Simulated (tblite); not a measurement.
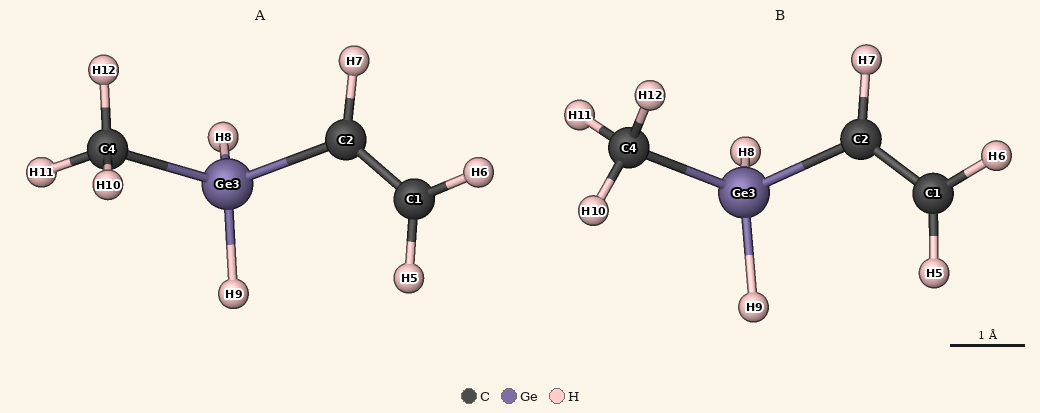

Two geometries of C3H8Ge, drawn at one scale. One is the start of a relaxation, the other its converged end. A ball-and-stick model, seen at a tilt.

Theory: tblite 0.8.0, GFN2-xTB geometry optimisation, gas phase. 

Which one is relaxed?

Structure A is the relaxed one. Over 88 geometry steps the energy falls by 20.5 kJ/mol. The largest move after the best rigid fit is that of H11, 0.84 Å. Largest moves by element: H 0.84 Å, Ge 0.14 Å, C 0.10 Å. Among the contacts that change: Ge3–H9 1.559 → 1.504 Å, Ge3–H8 1.561 → 1.507 Å, Ge3–C4 1.924 → 1.970 Å, C2–Ge3 1.925 → 1.951 Å. Bond angles that change, for instance: H11–C4–H12 113.1° → 108.2°, Ge3–C4–H11 106.3° → 111.2°, C2–Ge3–H8 104.7° → 109.6°. Among other motions, groups turn about Ge3–C4 by about 50°.

Cost: the GFN2-xTB geometry optimisation behind this (12 atoms in its input) took 0.28 s of wall time on one thread of Intel Xeon Platinum 8488C, with a peak memory of 0.18 GiB. The host was shared with other jobs, which can slow a run.
